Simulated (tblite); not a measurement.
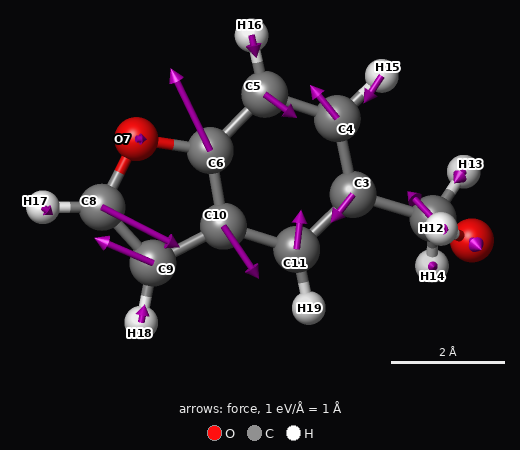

Starting geometry of C₉H₈O₂ with the computed forces as purple arrows. The picture is a ball-and-stick view, seen at a tilt.

Theory: GFN2-xTB geometry optimisation, gas phase in tblite. 

> Is this structure relaxed? If not, where do the atoms go?

It isn't relaxed: the largest force vector, on a C atom, is 1.65 eV/Å. The final displacements have little in common with the starting forces (cosine between the two patterns 0.15). An H atom moves most after the best rigid fit: 0.45 Å. Largest moves by element: H 0.45 Å, O 0.24 Å, C 0.05 Å. Some distances before and after: C–C 1.384 → 1.353 Å, C–C 1.384 → 1.410 Å, C–C 1.402 → 1.382 Å, C–H 1.097 → 1.080 Å. Bond angles that change, for instance: O–C–H 109.2° → 105.1°, C–C–O 125.3° → 127.8°, C–C–H 133.7° → 131.2°. Among other motions, torsion angles change about C–O by about 45°. After 68 geometry steps the energy has fallen by 3.67 kcal/mol.
